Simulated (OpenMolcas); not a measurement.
# quartet PH2, step by step

Aim: the energy (UHF/pcseg-0), then the energy (CASSCF(3,3)/pcseg-0), then a single-point energy (CASPT2(3,3)/pcseg-0), then the energy (SC-NEVPT2(3,3)/pcseg-0), then the energy (MRCI(3,3)/pcseg-0) of quartet PH2. 

Program for the calculation: OpenMolcas 26.06.

## 1. Starting point

PH2 has 3 atoms, charge 0, and is taken as a quartet. SMILES of the parent species: `[PH2]`. The coordinates come from a GFN2-xTB relaxation. That shape belongs to the parent species and isn't relaxed for this state.

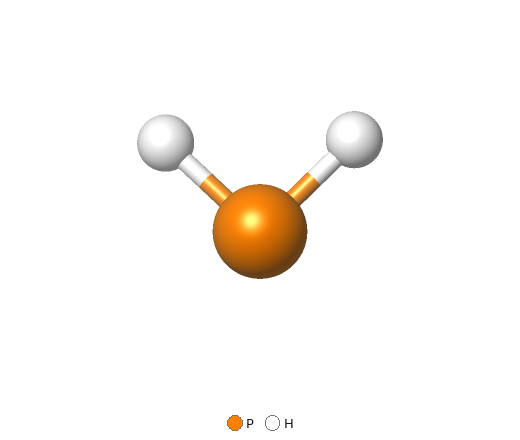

The structure, seen from a chosen angle (phosphorus orange, hydrogen white).

## 2. A single-point energy at UHF/pcseg-0 (run 1)

step1.inp reads:

```
>>> EXPORT MOLCAS_PRINT=2

&gateway
  baslib
  $CurrDir
  basisset
  P.pcseg-0....
  P1 0.514470 -0.302750 0.252680 angstrom
  End of Basis
  basisset
  H.pcseg-0....
  H2 0.111510 1.027360 0.172420 angstrom
  H3 -0.625980 -0.724620 -0.425100 angstrom
  End of Basis

&seward

&scf
  uhf
  spin
  4
  scramble
  0.25
  prorbitals
  1 1
```

The basis set pcseg-0 is read from a file made from the Basis Set Exchange's data (not shown).

Run with:

```sh
$ export MOLCAS_MEM=1860
$ pymolcas step1.inp > step1.log
```

What it wrote:

```text
--- Start Module: gateway ---
[...]
--- Stop Module: gateway /rc=_RC_ALL_IS_WELL_ ---
--- Start Module: seward ---
[...]
      Basis functions           17
--- Stop Module: seward /rc=_RC_ALL_IS_WELL_ ---
--- Start Module: scf ---
[...]
       Convergence after  19 Iterations
[...]
::    Total SCF energy                               -341.1662569319
[...]
      Total spin, S                                     1.5004489356
[...]
      Total electronic charge=   17.000000
      Total            charge=   -0.000000
[...]
      Dipole Moment (debye):
      Origin of the operator (angstrom)=    0.4673   -0.2750    0.2295
                   X=  1.2507E+00               Y= -7.3753E-01               Z=  6.1411E-01           Total=  1.5765E+00
      Quadrupole Moment (debye*angstrom):
[...]
--- Stop Module: scf /rc=_RC_ALL_IS_WELL_ ---
[...]
```

Run time: 1.9 s. Hardware: 1 thread of Arm Neoverse V1, shared host; peak memory 0.37 GiB.

## 3. The energy at CASSCF(3,3)/pcseg-0 (run 2)

step2.inp reads:

```
&GATEWAY
  BasLib=$CurrDir
  BasisSet
  P.pcseg-0....
  P1 0.514470 -0.302750 0.252680 angstrom
  End of Basis
  BasisSet
  H.pcseg-0....
  H2 0.111510 1.027360 0.172420 angstrom
  H3 -0.625980 -0.724620 -0.425100 angstrom
  End of Basis

&SEWARD

&RASSCF
  FileOrb=$CurrDir/step1.UnaOrb
  Spin=4
  Nactel=3 0 0
  Inactive=7
  Ras2=3
  OrbListing=Nothing
  OrbAppear=Compact
```

The basis set pcseg-0 is read from a file made from the Basis Set Exchange's data (not shown).

Run with:

```sh
$ export MOLCAS_MEM=1860
$ pymolcas step2.inp > step2.log
```

What it wrote:

```text
--- Start Module: gateway ---
[...]
--- Stop Module: gateway /rc=_RC_ALL_IS_WELL_ ---
--- Start Module: seward ---
[...]
      Basis functions           17
--- Stop Module: seward /rc=_RC_ALL_IS_WELL_ ---
--- Start Module: rasscf ---
[...]
      Number of active orbitals                  3
[...]
      Spin quantum number                      1.5
[...]
      Active orbitals                            3
[...]
      Number of CSFs                             1
[...]
      Number of root(s) required                 1
[...]
      Convergence after 13 iterations
[...]
      printout of CI-coefficients larger than  0.05 for root  1
      energy=    -341.165437
      conf/sym  111     Coeff  Weight
             1  uuu   1.00000 1.00000
      Natural orbitals and occupation numbers for root  1
      sym 1:   1.000000   1.000000   1.000000
      ************************************************************************************************************************
      *                                                    Final results                                                     *
[...]
::    RASSCF root number  1 Total energy:   -341.16543656
[...]
      Total electronic charge=   17.000000
      Total            charge=   -0.000000
[...]
      Dipole Moment (debye):
      Origin of the operator (angstrom)=    0.4673   -0.2750    0.2295
                   X=  1.2571E+00               Y= -7.4029E-01               Z=  6.1735E-01           Total=  1.5841E+00
      Quadrupole Moment (debye*angstrom):
[...]
--- Stop Module: rasscf /rc=_RC_ALL_IS_WELL_ ---
[...]
```

Run time: 1.8 s. Hardware: 1 thread of Arm Neoverse V1, shared host; peak memory 0.37 GiB.

## 4. A single-point energy at CASPT2(3,3)/pcseg-0 (run 3)

step3.input reads:

```
* H2P CASPT2

&gateway
  baslib=$CurrDir
  basisset
  P.pcseg-0....
  P1 0.514470 -0.302750 0.252680 angstrom
  End of Basis
  basisset
  H.pcseg-0....
  H2 0.111510 1.027360 0.172420 angstrom
  H3 -0.625980 -0.724620 -0.425100 angstrom
  End of Basis

&seward

&rasscf
  fileorb=$CurrDir/step2.RasOrb
  spin=4
  nactel=3 0 0
  inactive=7
  ras2=3
  orblisting=Nothing
  orbappear=Compact

&caspt2
  imaginary=0.1
  frozen=5
```

The basis set pcseg-0 is read from a file made from the Basis Set Exchange's data (not shown).

Run with:

```sh
$ export MOLCAS_MEM=1860
$ pymolcas step3.input > step3.log
```

What it wrote:

```text
--- Start Module: gateway ---
[...]
--- Stop Module: gateway /rc=_RC_ALL_IS_WELL_ ---
[...]
      Basis functions           17
[...]
--- Start Module: rasscf ---
[...]
      Number of active orbitals                  3
[...]
      Spin quantum number                      1.5
[...]
      Active orbitals                            3
[...]
      Number of CSFs                             1
[...]
      Number of root(s) required                 1
[...]
      Convergence after  4 iterations
[...]
      printout of CI-coefficients larger than  0.05 for root  1
      energy=    -341.165437
      conf/sym  111     Coeff  Weight
             1  uuu   1.00000 1.00000
      Natural orbitals and occupation numbers for root  1
      sym 1:   1.000000   1.000000   1.000000
      ************************************************************************************************************************
      *                                                    Final results                                                     *
[...]
::    RASSCF root number  1 Total energy:   -341.16543656
[...]
      Total electronic charge=   17.000000
      Total            charge=   -0.000000
[...]
      Dipole Moment (debye):
      Origin of the operator (angstrom)=    0.4673   -0.2750    0.2295
                   X=  1.2571E+00               Y= -7.4027E-01               Z=  6.1736E-01           Total=  1.5841E+00
      Quadrupole Moment (debye*angstrom):
[...]
--- Stop Module: rasscf /rc=_RC_ALL_IS_WELL_ ---
--- Start Module: caspt2 ---
[...]
 ###    WARNING: User changed nr of frozen orbitals.                         ###
 ###############################################################################
[...]
      E2 (Variational):          -0.0397746653
      Total energy:            -341.2052112254
[...]
      Reference weight:           0.98129
[...]
::    CASPT2 Root  1     Total energy:   -341.20521123
[...]
--- Stop Module: caspt2 /rc=_RC_ALL_IS_WELL_ ---
[...]
```

Run time: 1.8 s. Hardware: 1 thread of Arm Neoverse V1, shared host; peak memory 0.37 GiB.

## 5. The energy at SC-NEVPT2(3,3)/pcseg-0 (run 4)

step4.inp reads:

```
* H2P NEVPT2

&GATEWAY
  BasLib
  $CurrDir
  BasisSet
  P.pcseg-0....
  P1 0.514470 -0.302750 0.252680 angstrom
  End of Basis
  BasisSet
  H.pcseg-0....
  H2 0.111510 1.027360 0.172420 angstrom
  H3 -0.625980 -0.724620 -0.425100 angstrom
  End of Basis

&SEWARD

&RASSCF
  FileOrb
  $CurrDir/step2.RasOrb
  Spin
  4
  Nactel
  3 0 0
  Inactive
  7
  Ras2
  3
  OrbListing
  Nothing
  OrbAppear
  Compact

&CASPT2
  SC-NEVPT2
  Frozen
  5
```

The basis set pcseg-0 is read from a file made from the Basis Set Exchange's data (not shown).

Run with:

```sh
$ export MOLCAS_MEM=1860
$ pymolcas step4.inp > step4.log
```

What it wrote:

```text
--- Start Module: gateway ---

                                              &GATEWAY

                       available to each process: 1.9 GB of memory, 1 thread

 Basis Set     1 Label: P.PCSEG-0....
 Basis set is read from library:.
 basistype.tbl is not found

 Basis Set     2 Label: H.PCSEG-0....
 Basis set is read from library:.
 basistype.tbl is not found

++    Symmetry information:
      ---------------------

                    Character Table for C1

                             E
                    a        1  x, y, xy, Rz, z, xz, Ry, yz, Rx, I
--

++    Basis set information:
      ----------------------

      Basis set label: P.PCSEG-0.........

[... 177 lines left out ...]
                                         RASSCF iterations: Energy and convergence statistics
[... 19 lines left out ...]
      printout of CI-coefficients larger than  0.05 for root  1
[... 4 lines left out ...]
      Natural orbitals and occupation numbers for root  1
[... 10 lines left out ...]
      RASSCF energy for state  1                   -341.16543656
[... 13 lines left out ...]
      Von Neumann Entropy (Root   1) =  1.50000
[... 57 lines left out ...]
      Spin density orbitals for root   1 are written to the SPDORB.1 file
[... 74 lines left out ...]
 Compute H0 matrices for state    1
[... 4 lines left out ...]
********************************************************************************
  NEVPT2 EQUATION SOLUTION
--------------------------------------------------------------------------------
 ###############################################################################
 ###    Location: AixRd                                                      ###
 ###    File: LUCIEX                                                         ###
 ###    Premature abort while reading buffer from disk                       ###
 ###    End of file reached                                                  ###
 ###############################################################################

--- Stop Module: caspt2 /rc=-6 ---

.########################.
.# Non-zero return code #.
.########################.

    Timing: Wall=1.50 User=1.14 System=0.34
```

It took 1.8 s on 1 thread of Arm Neoverse V1, shared host; peak memory 0.37 GiB.

The program stopped with an error.

## 6. The energy at MRCI(3,3)/pcseg-0 (run 5)

step5.input reads:

```
>>> EXPORT MOLCAS_PRINT=2

&GATEWAY
  BasLib=$CurrDir
  BasisSet
  P.pcseg-0....
  P1 0.514470 -0.302750 0.252680 angstrom
  End of Basis
  BasisSet
  H.pcseg-0....
  H2 0.111510 1.027360 0.172420 angstrom
  H3 -0.625980 -0.724620 -0.425100 angstrom
  End of Basis

&SEWARD

&RASSCF
  FileOrb=$CurrDir/step2.RasOrb
  Spin=4
  Nactel=3 0 0
  Inactive=7
  Ras2=3
  OrbListing=Nothing
  OrbAppear=Compact

&MOTRA
  LumOrb
  Frozen=5

&GUGA
  Electrons=7
  Spin=4
  Inactive=2
  Active=3
  CIAll=1

&MRCI
  SDCI
```

The basis set pcseg-0 is read from a file made from the Basis Set Exchange's data (not shown).

Run with:

```sh
$ export MOLCAS_MEM=1860
$ pymolcas step5.input > step5.log
```

What it wrote:

```text
--- Start Module: gateway ---
[...]
--- Stop Module: gateway /rc=_RC_ALL_IS_WELL_ ---
[...]
      Basis functions           17
[...]
      Number of active orbitals                  3
[...]
      Spin quantum number                      1.5
[...]
      Active orbitals                            3
[...]
      Number of CSFs                             1
[...]
      Number of root(s) required                 1
[...]
      Convergence after  4 iterations
[...]
      printout of CI-coefficients larger than  0.05 for root  1
      energy=    -341.165437
      conf/sym  111     Coeff  Weight
             1  uuu   1.00000 1.00000
      Natural orbitals and occupation numbers for root  1
      sym 1:   1.000000   1.000000   1.000000
      ************************************************************************************************************************
      *                                                    Final results                                                     *
[...]
::    RASSCF root number  1 Total energy:   -341.16543656
[...]
      Dipole Moment (debye):
      Origin of the operator (angstrom)=    0.4673   -0.2750    0.2295
                   X=  1.2571E+00               Y= -7.4027E-01               Z=  6.1736E-01           Total=  1.5841E+00
      Quadrupole Moment (debye*angstrom):
[...]
      *** WARNING: Default frozen orbitals is overwritten by user input.
      *** Default values:   5
[...]
--- Start Module: guga ---
[...]
--- Stop Module: guga /rc=_RC_ALL_IS_WELL_ ---
--- Start Module: mrci ---
[...]
       (But an ACPF correction will be computed)
       USE THE DEFAULT ACPF G-VALUE GFAC=  0.28571428571428570
[...]
                      CI ENERGY:  -341.22067391
[...]
                ACPF CORRECTION:    -0.00216053
[...]
      Total electronic charge=   17.000000
      Total            charge=    0.000000
[...]
     ACPF CORRECTION:     -0.00216053
[...]
  CI State   1     Total energy:   -341.22067391     QDav:     -0.00307282     QACPF:     -0.00216053
[...]
--- Stop Module: mrci /rc=_RC_ALL_IS_WELL_ ---
[...]
```

Wall time 1.8 s (1 thread of Arm Neoverse V1, shared host); peak memory 0.37 GiB.

## 7. What came out

| quantity | value |
| --- | --- |
| run 1, UHF/pcseg-0: total energy | -341.16626 Eh |
| run 1, UHF/pcseg-0: dipole moment | 1.58 D |
| run 1, UHF/pcseg-0: HOMO energy (highest over α and β) | -3.66 eV |
| run 1, UHF/pcseg-0: LUMO energy (lowest over α and β) | -1.14 eV |
| run 1, UHF/pcseg-0: ⟨S²⟩ | 3.752 |
| run 2, CASSCF(3,3)/pcseg-0: total energy | -341.16544 Eh |
| run 2, CASSCF(3,3)/pcseg-0: dipole moment (CASSCF density) | 1.58 D |
| run 3, CASPT2(3,3)/pcseg-0: total energy | -341.20521 Eh |
| run 3, CASPT2(3,3)/pcseg-0: dipole moment (CASSCF density) | 1.58 D |
| run 5, MRCI(3,3)/pcseg-0: total energy | -341.22067 Eh |
| run 5, MRCI(3,3)/pcseg-0: dipole moment (CASSCF density) | 1.58 D |
| run 4, SC-NEVPT2(3,3)/pcseg-0 | no result (crashed) |

**Reading.** Mulliken charges (run 1, UHF/pcseg-0) run from -0.09 on H2 to +0.19 on P1; they depend strongly on the basis. Mulliken charges (run 3, CASPT2(3,3)/pcseg-0) of the CASSCF density run from -0.10 on H2 to +0.19 on P1. Mulliken charges (run 5, MRCI(3,3)/pcseg-0) of the CASSCF density run from -0.10 on H2 to +0.19 on P1. 1 of the 5 runs did not end normally.
